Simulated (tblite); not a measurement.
**Geometry relaxation, with input and output: C$_{3}$H$_{13}$NO$_{2}$SSi$_{2}$ (part 1 of 4)**

- system: C$_{3}$H$_{13}$NO$_{2}$SSi$_{2}$
- method: GFN2-xTB geometry optimisation, gas phase (tblite 0.8.0)

It belongs to a series of runs on one base structure; here: H replaced by N(CH3)2.

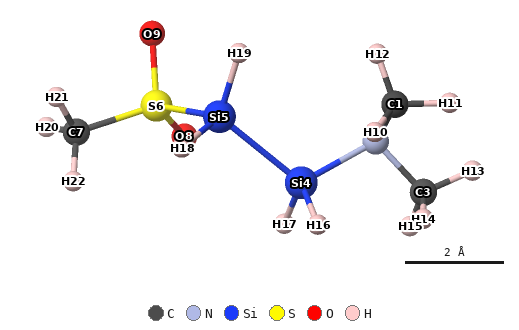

*The structure as given in the input (ball-and-stick view, seen at a tilt; atoms are numbered from 1 in the order of the input).*

**Input file**
```
{"job": {"kind": "relax", "xc": "GFN2-xTB", "basis": "xTB"}, "charge": 0, "multiplicity": 1}
C     -2.523000    -1.019600     0.671600
N     -2.086700    -0.199400    -0.465900
C     -3.150100     0.751500    -0.698100
Si    -0.692800     0.792400     0.087800
Si     1.062500    -0.404400     0.727900
S      2.538000    -0.468500    -0.794200
C      4.082400     0.228700    -0.281400
O      2.028100     0.124400    -2.065100
O      2.802400    -1.933900    -1.077900
H     -2.257500    -0.427700     1.587500
H     -3.642800    -1.163000     0.619900
H     -2.056200    -2.019500     0.668000
H     -4.089400     0.210000    -0.972900
H     -3.300400     1.275800     0.275900
H     -2.859100     1.488000    -1.497600
H     -1.234700     1.595800     1.225400
H     -0.316400     1.689800    -1.010000
H      1.659100     0.286000     1.885100
H      0.746600    -1.757600     1.168300
H      4.793900     0.201500    -1.116800
H      4.483300    -0.466000     0.504700
H      4.002300     1.235100     0.156000
```

The first line tells a small driver script what to run in tblite; the rest is the geometry in Å.

Run as:
```bash
OMP_NUM_THREADS=1 python <driver script> task.json out
```

**Log**
```
step      E/eV     max force
  0    -836.97477    5.297
  1    -837.44264    1.615
  2    -837.55904    0.860
  3    -837.68995    0.732
  4    -837.75823    0.676
  5    -837.86632    0.942
  6    -837.94404    0.839
  7    -838.00924    0.500
  8    -838.05544    0.524
  9    -838.09271    0.443
 10    -838.13065    0.417
 11    -838.17141    0.516
 12    -838.20656    0.483
 13    -838.23324    0.373
 14    -838.25663    0.298
 15    -838.27652    0.288
 16    -838.28844    0.216
 17    -838.29511    0.186
 18    -838.30030    0.209
 19    -838.30628    0.215
 20    -838.31269    0.185
 21    -838.31808    0.198
 22    -838.32217    0.155
 23    -838.32556    0.124
 24    -838.32886    0.181
 25    -838.33252    0.235
 26    -838.33626    0.212
 27    -838.33966    0.138
 28    -838.34289    0.122
 29    -838.34604    0.150
 30    -838.34905    0.178
 31    -838.35202    0.145
 32    -838.35476    0.121
 33    -838.35727    0.132
 34    -838.36011    0.164
 35    -838.36381    0.183
 36    -838.36859    0.172
 37    -838.37406    0.176
 38    -838.37875    0.167
 39    -838.38295    0.170
 40    -838.38658    0.159
 41    -838.39222    0.170
 42    -838.39586    0.154
 43    -838.39973    0.175
 44    -838.40190    0.117
 45    -838.40385    0.128
 46    -838.40537    0.120
 47    -838.40702    0.105
 48    -838.40862    0.093
 49    -838.41066    0.077
 50    -838.41206    0.079
 51    -838.41397    0.097
 52    -838.41556    0.099
 53    -838.41718    0.102
 54    -838.41869    0.106
 55    -838.42017    0.116
 56    -838.42147    0.085
 57    -838.42268    0.075
 58    -838.42398    0.091
 59    -838.42609    0.136
 60    -838.42812    0.124
 61    -838.42972    0.089
 62    -838.43089    0.086
 63    -838.43211    0.078
 64    -838.43331    0.101
 65    -838.43424    0.084
 66    -838.43496    0.071
 67    -838.43552    0.061
 68    -838.43636    0.091
 69    -838.43728    0.106
 70    -838.43861    0.079
 71    -838.43975    0.084
 72    -838.44095    0.081
 73    -838.44232    0.104
 74    -838.44371    0.113
 75    -838.44474    0.068
 76    -838.44533    0.058
 77    -838.44577    0.060
 78    -838.44631    0.065
 79    -838.44722    0.065
 80    -838.44819    0.066
 81    -838.44934    0.063
 82    -838.45061    0.073
 83    -838.45193    0.067
 84    -838.45300    0.062
 85    -838.45383    0.055
 86    -838.45463    0.069
 87    -838.45573    0.090
 88    -838.45735    0.130
 89    -838.45954    0.125
 90    -838.46176    0.118
 91    -838.46419    0.121
 92    -838.46649    0.142
 93    -838.47010    0.142
 94    -838.47456    0.142
 95    -838.47840    0.124
 96    -838.48124    0.173
 97    -838.48533    0.182
 98    -838.48991    0.183
 99    -838.49402    0.131
100    -838.49816    0.172
101    -838.50273    0.127
102    -838.50605    0.346
103    -838.51263    0.182
104    -838.51892    0.181
105    -838.52651    0.269
106    -838.53093    0.227
107    -838.53472    0.171
108    -838.53644    0.202
109    -838.53711    0.230
110    -838.53928    0.094
111    -838.54067    0.091
112    -838.54337    0.125
113    -838.54568    0.115
114    -838.54771    0.104
115    -838.54960    0.106
116    -838.55106    0.082
117    -838.55202    0.081
118    -838.55283    0.090
119    -838.55368    0.058
120    -838.55449    0.062
121    -838.55497    0.054
122    -838.55558    0.061
123    -838.55636    0.071
124    -838.55734    0.067
125    -838.55814    0.052
126    -838.55863    0.039
127    -838.55896    0.040
128    -838.55940    0.041
129    -838.56007    0.046
130    -838.56079    0.058
131    -838.56130    0.043
132    -838.56170    0.042
133    -838.56205    0.042
134    -838.56238    0.036
135    -838.56266    0.037
136    -838.56291    0.032
137    -838.56317    0.034
138    -838.56349    0.035
139    -838.56379    0.037
140    -838.56408    0.041
141    -838.56441    0.055
142    -838.56484    0.060
143    -838.56535    0.055
144    -838.56589    0.048
145    -838.56638    0.053
146    -838.56685    0.052
147    -838.56738    0.061
148    -838.56816    0.072
149    -838.56922    0.074
150    -838.57059    0.079
151    -838.57204    0.085
152    -838.57353    0.092
153    -838.57467    0.117
154    -838.57597    0.118
155    -838.57710    0.087
156    -838.57827    0.080
157    -838.57891    0.085
158    -838.58011    0.071
159    -838.58211    0.076
160    -838.58409    0.082
161    -838.58603    0.089
162    -838.58743    0.072
163    -838.58809    0.131
164    -838.58474    0.310
165    -838.59006    0.077
166    -838.59065    0.055
167    -838.59205    0.060
168    -838.59292    0.063
169    -838.59395    0.056
170    -838.59486    0.060
171    -838.59557    0.047
172    -838.59606    0.044
173    -838.59649    0.048
174    -838.59690    0.047
175    -838.59725    0.040
176    -838.59750    0.036
177    -838.59769    0.035
178    -838.59796    0.035
179    -838.59829    0.047
180    -838.59861    0.052
181    -838.59893    0.042
182    -838.59928    0.040
183    -838.59972    0.052
184    -838.60030    0.068
185    -838.60101    0.068
186    -838.60177    0.067
187    -838.60249    0.075
188    -838.60312    0.063
189    -838.60362    0.051
190    -838.60402    0.043
191    -838.60436    0.042
192    -838.60466    0.039
193    -838.60493    0.033
194    -838.60523    0.034
195    -838.60556    0.035
196    -838.60587    0.048
197    -838.60615    0.048
198    -838.60639    0.037
199    -838.60666    0.036
200    -838.60687    0.031
201    -838.60703    0.033
202    -838.60714    0.029
203    -838.60724    0.022
204    -838.60733    0.017
205    -838.60741    0.017
206    -838.60748    0.026
207    -838.60756    0.027
208    -838.60765    0.019
209    -838.60775    0.024
210    -838.60788    0.028
211    -838.60804    0.036
212    -838.60826    0.042
213    -838.60853    0.035
214    -838.60883    0.035
215    -838.60909    0.032
216    -838.60933    0.035
217    -838.60954    0.029
218    -838.60977    0.033
219    -838.61001    0.033
220    -838.61029    0.042
221    -838.61059    0.047
222    -838.61092    0.042
223    -838.61123    0.042
224    -838.61154    0.039
225    -838.61190    0.042
226    -838.61236    0.057
227    -838.61281    0.075
228    -838.61327    0.085
229    -838.61369    0.062
230    -838.61410    0.039
231    -838.61443    0.047
232    -838.61487    0.055
233    -838.61527    0.061
234    -838.61576    0.056
235    -838.61616    0.033
236    -838.61637    0.043
237    -838.61638    0.045
238    -838.61666    0.030
239    -838.61684    0.026
240    -838.61724    0.029
241    -838.61751    0.039
242    -838.61778    0.045
243    -838.61802    0.036
244    -838.61830    0.037
245    -838.61848    0.032
246    -838.61868    0.034
247    -838.61887    0.028
248    -838.61899    0.026
249    -838.61909    0.029
250    -838.61918    0.023
251    -838.61929    0.023
252    -838.61939    0.022
253    -838.61948    0.029
254    -838.61958    0.033
255    -838.61969    0.031
256    -838.61983    0.027
257    -838.62000    0.029
258    -838.62017    0.028
259    -838.62034    0.022
260    -838.62049    0.023
261    -838.62064    0.032
262    -838.62073    0.042
263    -838.62085    0.029
264    -838.62093    0.021
265    -838.62102    0.016
266    -838.62107    0.020
267    -838.62120    0.027
268    -838.62132    0.025
269    -838.62150    0.028
270    -838.62172    0.035
271    -838.62194    0.035
272    -838.62210    0.037
273    -838.62222    0.040
274    -838.62232    0.022
275    -838.62242    0.020
276    -838.62251    0.023
277    -838.62262    0.019
278    -838.62273    0.019
279    -838.62283    0.025
280    -838.62290    0.022
281    -838.62297    0.018
282    -838.62303    0.014
283    -838.62308    0.016
284    -838.62313    0.011
285    -838.62317    0.013
286    -838.62321    0.015
287    -838.62325    0.014
288    -838.62329    0.016
289    -838.62332    0.009
```

**Trajectory as extended XYZ (Å, eV, eV/Å), 37 of the 290 frames kept, from step=0 to step=289**
```
22
Properties=species:S:1:pos:R:3:forces:R:3 step=0 energy=-836.97477
C    -2.5230   -1.0196    0.6716   -0.5160  -0.0240   0.2880
N    -2.0867   -0.1994   -0.4659    0.7530   0.5900   0.7080
C    -3.1501    0.7515   -0.6981   -0.5640   0.5500  -0.3080
Si   -0.6928    0.7924    0.0878   -1.0180   0.3140  -1.4280
Si    1.0625   -0.4044    0.7279   -0.6030  -0.5590   1.5500
S     2.5380   -0.4685   -0.7942   -0.1390  -3.2040  -4.2160
C     4.0824    0.2287   -0.2814    1.6990   0.0020   0.9860
O     2.0281    0.1244   -2.0651    0.5580   0.4070   2.0870
O     2.8024   -1.9339   -1.0779   -0.1870   2.3730   1.4200
H    -2.2575   -0.4277    1.5875   -0.6450  -1.1090  -0.1330
H    -3.6428   -1.1630    0.6199    1.1780   0.0680   0.1320
H    -2.0562   -2.0195    0.6680   -0.0420   0.6110   0.0460
H    -4.0894    0.2100   -0.9729    0.7030   0.5360   0.0120
H    -3.3004    1.2758    0.2759   -0.5590   0.1560  -0.8310
H    -2.8591    1.4880   -1.4976   -0.4370  -0.7860   0.8090
H    -1.2347    1.5958    1.2254    0.2900  -0.0020  -0.1100
H    -0.3164    1.6898   -1.0100   -0.2160   0.0740   0.0210
H     1.6591    0.2860    1.8851    0.3890  -0.1380  -0.1290
H     0.7466   -1.7576    1.1683    0.3950  -0.1870  -0.0270
H     4.7939    0.2015   -1.1168   -0.3880   0.1610   0.2280
H     4.4833   -0.4660    0.5047   -0.4880   0.5870  -0.6930
H     4.0023    1.2351    0.1560   -0.1630  -0.4190  -0.4140
22
Properties=species:S:1:pos:R:3:forces:R:3 step=8 energy=-838.05544
C    -2.5178   -1.0217    0.7153   -0.1130   0.0050  -0.0930
N    -2.1129   -0.0807   -0.3345   -0.1880   0.2780   0.4020
C    -3.2230    0.7969   -0.6893   -0.0150  -0.0110  -0.0930
Si   -0.6690    0.8585   -0.0216   -0.1970  -0.1040  -0.0110
Si    1.0114   -0.4712    0.8116    0.1490   0.0000  -0.0830
S     2.5356   -0.5568   -0.7917    0.2150   0.0480   0.1840
C     4.1144    0.1904   -0.2858    0.2810   0.1320   0.2220
O     2.0711    0.2445   -1.9098   -0.3340  -0.0060  -0.1800
O     2.8387   -1.9541   -1.0256   -0.1610  -0.1860  -0.1980
H    -2.3892   -0.6416    1.7431    0.0600   0.0390  -0.2670
H    -3.5865   -1.2089    0.5888    0.1380  -0.2190  -0.0280
H    -1.9715   -1.9674    0.6306   -0.0550   0.2500  -0.0830
H    -4.0782    0.2110   -1.0431    0.1470   0.0470   0.0900
H    -3.5383    1.4238    0.1629   -0.0180  -0.1870  -0.2260
H    -2.9052    1.4588   -1.4957   -0.0710  -0.0700   0.0720
H    -1.1035    1.6415    1.1593    0.2530   0.3710   0.1120
H    -0.3838    1.7813   -1.1318   -0.0890  -0.2500   0.1030
H     1.7998    0.2212    1.8609   -0.0460  -0.2000  -0.1010
H     0.8801   -1.8791    1.2080    0.1420   0.1110   0.0180
H     4.8061    0.2374   -1.1234   -0.1910  -0.1870   0.0560
H     4.4843   -0.4578    0.4984    0.1620   0.0900   0.0130
H     3.9270    1.1935    0.0718   -0.0680   0.0510   0.0930
22
Properties=species:S:1:pos:R:3:forces:R:3 step=16 energy=-838.28844
C    -2.5460   -1.0151    0.7177    0.0340  -0.0530   0.0190
N    -2.1795    0.0643   -0.1795    0.0050   0.0230   0.0480
C    -3.2933    0.8271   -0.6971   -0.0110  -0.0070  -0.0630
Si   -0.6814    0.9003    0.0437   -0.0320  -0.0420  -0.0860
Si    1.0029   -0.5076    0.8022    0.0610  -0.0160   0.1340
S     2.5368   -0.5951   -0.7662    0.1290   0.0810   0.1180
C     4.1299    0.1776   -0.2495    0.0490   0.0220   0.0140
O     2.0062    0.2633   -1.8181    0.0600  -0.0350  -0.0890
O     2.8107   -1.9797   -1.1066   -0.0130   0.0800  -0.0950
H    -2.4634   -0.7305    1.7701   -0.0800   0.0080   0.0470
H    -3.5686   -1.3480    0.5387    0.0360   0.0950  -0.1020
H    -1.8847   -1.8629    0.5428    0.0740  -0.0570   0.0340
H    -4.0646    0.1565   -1.0795    0.0270  -0.0180   0.0130
H    -3.7442    1.4860    0.0542    0.0110  -0.0700   0.0230
H    -2.9387    1.4458   -1.5186   -0.0410   0.0240   0.0060
H    -0.8252    1.8763    1.1506    0.0930   0.1510   0.1240
H    -0.4741    1.6783   -1.1773    0.0350  -0.0960  -0.0340
H     1.8708    0.1034    1.8295   -0.0690   0.0770   0.0350
H     1.0300   -1.9056    1.2357   -0.1190  -0.0810  -0.0200
H     4.7739    0.1953   -1.1233   -0.0910   0.0150   0.0660
H     4.5942   -0.3956    0.5482   -0.1780  -0.0280  -0.1190
H     3.8979    1.1853    0.0809    0.0180  -0.0710  -0.0750
22
Properties=species:S:1:pos:R:3:forces:R:3 step=24 energy=-838.32886
C    -2.5398   -1.0131    0.7189   -0.0030  -0.0130   0.0110
N    -2.1696    0.0967   -0.1376   -0.0200  -0.0010   0.0130
C    -3.2965    0.8175   -0.6928    0.0130   0.0290   0.0030
Si   -0.6656    0.9225    0.0771   -0.0050  -0.1060  -0.1470
Si    1.0063   -0.5191    0.8290    0.0100   0.0450  -0.0170
S     2.5316   -0.5804   -0.7712    0.0390   0.0640   0.0520
C     4.1228    0.1815   -0.2509   -0.0430  -0.0300  -0.0240
O     2.0160    0.2831   -1.8254   -0.0570   0.0130  -0.0140
O     2.8146   -1.9575   -1.1356   -0.0440   0.0320   0.0100
H    -2.5212   -0.7531    1.7805   -0.0550   0.0230   0.0410
H    -3.5456   -1.3515    0.4736    0.0220  -0.0180  -0.0350
H    -1.8519   -1.8447    0.5604    0.0370   0.0040   0.0210
H    -4.0443    0.1251   -1.0867    0.1020  -0.0380   0.0350
H    -3.7822    1.4591    0.0496   -0.0210  -0.0160   0.0400
H    -2.9602    1.4486   -1.5124    0.0580   0.0100   0.0330
H    -0.7115    1.9558    1.1518    0.0010   0.0360  -0.0160
H    -0.4637    1.5988   -1.2030    0.0490   0.0110   0.0150
H     1.8484    0.1241    1.8628   -0.0460  -0.0700  -0.0350
H     0.9895   -1.9324    1.2262   -0.0170   0.0530  -0.0150
H     4.7603    0.1893   -1.1290   -0.0300  -0.0080   0.1030
H     4.5507   -0.4247    0.5407   -0.0420   0.0870  -0.0760
H     3.9017    1.1936    0.0725    0.0520  -0.1070   0.0040
22
Properties=species:S:1:pos:R:3:forces:R:3 step=32 energy=-838.35476
C    -2.5347   -1.0154    0.7369   -0.0040   0.0230  -0.0280
N    -2.1635    0.1247   -0.0729    0.0640   0.0240  -0.0510
C    -3.2845    0.8145   -0.6642   -0.0060  -0.0140  -0.0360
Si   -0.6446    0.9276    0.0431    0.0780   0.0300  -0.0250
Si    0.9888   -0.5154    0.8279    0.0270  -0.0030   0.0350
S     2.5023   -0.5461   -0.7746    0.0470  -0.0080   0.0310
C     4.1064    0.1798   -0.2550   -0.0160  -0.0020   0.0140
O     1.9785    0.3243   -1.8198    0.0040   0.0120   0.0040
O     2.7735   -1.9228   -1.1476   -0.0460  -0.0110  -0.0380
H    -2.6307   -0.7731    1.7993    0.0270   0.0180   0.0160
H    -3.4985   -1.3925    0.3967    0.0130  -0.0850  -0.0160
H    -1.7927   -1.8060    0.6164    0.0070   0.0160   0.1020
H    -3.9671    0.0784   -1.0900   -0.0830   0.0540  -0.0690
H    -3.8354    1.4251    0.0589    0.0170  -0.0300   0.0470
H    -2.9347    1.4660   -1.4618    0.0050   0.0120   0.0350
H    -0.6136    2.0076    1.0730   -0.0570   0.0580  -0.0170
H    -0.4150    1.5606   -1.2562   -0.0510  -0.0400   0.0200
H     1.8246    0.0881    1.8854   -0.0040  -0.0270  -0.0170
H     0.9530   -1.9292    1.2054    0.0100  -0.0330  -0.0170
H     4.7588    0.1745   -1.1215   -0.0530  -0.0020   0.0770
H     4.5049   -0.4430    0.5375   -0.0080   0.0470  -0.0510
H     3.9137    1.1917    0.0816    0.0290  -0.0390  -0.0160
22
Properties=species:S:1:pos:R:3:forces:R:3 step=40 energy=-838.38658
C    -2.5087   -1.0162    0.7562   -0.0090  -0.0130  -0.0300
N    -2.1292    0.0973   -0.0854    0.0400   0.0340  -0.0170
C    -3.2579    0.8037   -0.6430   -0.0090   0.0100  -0.0190
Si   -0.6208    0.9336   -0.0040   -0.0140   0.0990   0.0380
Si    0.9729   -0.5220    0.8399   -0.0120   0.0460   0.0380
S     2.4596   -0.5191   -0.7795    0.0920   0.0390   0.0700
C     4.0787    0.1742   -0.2457    0.0650  -0.0240   0.0000
O     1.9473    0.3850   -1.8017    0.0260   0.0110   0.0160
O     2.6879   -1.8947   -1.1857    0.0610   0.0550  -0.0240
H    -2.7420   -0.7239    1.7867   -0.0540   0.0830  -0.0600
H    -3.3911   -1.4933    0.3268   -0.0040  -0.0290   0.0290
H    -1.7102   -1.7559    0.7933    0.0670   0.0370  -0.0100
H    -3.9319    0.1122   -1.1532    0.0210  -0.0490   0.0140
H    -3.8295    1.3336    0.1252    0.0050   0.0210   0.0250
H    -2.8977    1.5274   -1.3689   -0.0490   0.0450   0.0200
H    -0.6186    2.0944    0.9556    0.0000  -0.1310  -0.0860
H    -0.3939    1.5156   -1.3326   -0.0770  -0.1000   0.0970
H     1.8172    0.0293    1.9189   -0.0160  -0.0300  -0.0360
H     0.9179   -1.9531    1.1555    0.0250   0.0160  -0.0050
H     4.7428    0.1577   -1.1013   -0.0370  -0.0300  -0.0070
H     4.4624   -0.4599    0.5445   -0.0260   0.0060  -0.0190
H     3.9344    1.1935    0.0967   -0.0960  -0.0960  -0.0340
```

Run time: the GFN2-xTB geometry optimisation behind this (22 atoms in its input) took 3.1 s (wall time) on one thread of Intel Xeon 6975P-C, with a peak memory of 0.18 GiB. The host was shared with other jobs, which can slow a run.
